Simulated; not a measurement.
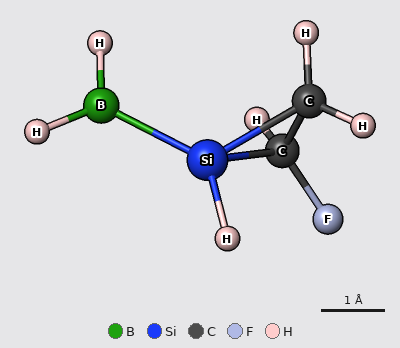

This is the input geometry for a relaxation of C2H6BFSi. Style: ball-and-stick. Shown at a tilt.

The start comes from PBE-D4/def2-SVP.

All numbers below come from RKS PBE0-D4/def2-TZVP.

Input file:
```yaml
crystal:
  periodic: [false, false, false]
  atoms:
    - {symbol: B, position_ang: [-1.817237, 1.078941, 0.215110]}
    - {symbol: Si, position_ang: [-0.553783, -0.349887, 0.563985]}
    - {symbol: C, position_ang: [1.348572, -0.028383, 0.361217]}
    - {symbol: C, position_ang: [0.790559, -0.608651, -0.875815]}
    - {symbol: F, position_ang: [1.127932, -1.894496, -1.183737]}
    - {symbol: H, position_ang: [-2.980553, 1.039847, 0.563789]}
    - {symbol: H, position_ang: [-1.413456, 2.038740, -0.417463]}
    - {symbol: H, position_ang: [-0.771013, -1.660096, 1.252969]}
    - {symbol: H, position_ang: [1.693229, 1.018796, 0.345301]}
    - {symbol: H, position_ang: [1.960611, -0.713774, 0.970750]}
    - {symbol: H, position_ang: [0.680539, 0.021961, -1.775505]}
basis:
  gaussian: {orbitals: def2-TZVP}
hamiltonian: {xc: pbe0, dispersion: d4}
relax: {f_tol: 0.005, max_steps: 150}
```

Run as
```bash
dft run in.yaml --threads 4 --pin off --events-out ev --progress --plain --max-ram 10444MiB
```

Predict the outcome.

Answer. The largest move after the best rigid fit is that of H6, 0.069 Å. By element the largest moves are H 0.069 Å, Si 0.056 Å, F 0.050 Å, C 0.027 Å, B 0.012 Å. Among the contacts that change: Si2–C4 1.987 → 1.925 Å, Si2–C3 1.940 → 1.905 Å, B1–H7 1.218 → 1.196 Å, B1–H6 1.215 → 1.194 Å. Bond angles that change, for instance: C4–Si2–H8 108.5° → 111.7°, B1–Si2–H8 129.3° → 126.8°. The energy falls by 5.97 kJ/mol in 10 geometry steps. Largest force component: 0.68 eV/Å at the start, 0.0024 eV/Å at the end. The run took 36 s on 4 threads of Arm Neoverse V1, on a shared host.

The structure at the end:

```xyz
11

B    -1.8059    1.0750    0.2171
Si   -0.5430   -0.3790    0.5172
C     1.3225   -0.0232    0.3663
C     0.7690   -0.6120   -0.8713
F     1.1745   -1.8783   -1.1793
H    -2.9339    1.0659    0.6076
H    -1.4250    2.0132   -0.4200
H    -0.7997   -1.6399    1.2456
H     1.6683    1.0036    0.3355
H     1.9377   -0.6917    0.9605
H     0.7008    0.0094   -1.7587
```

After the run, drawn alike:

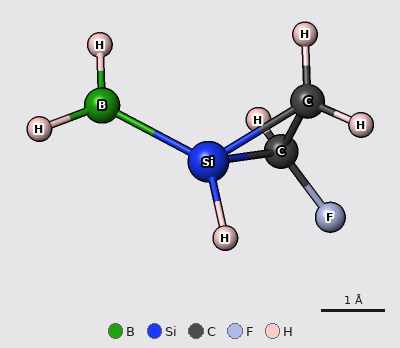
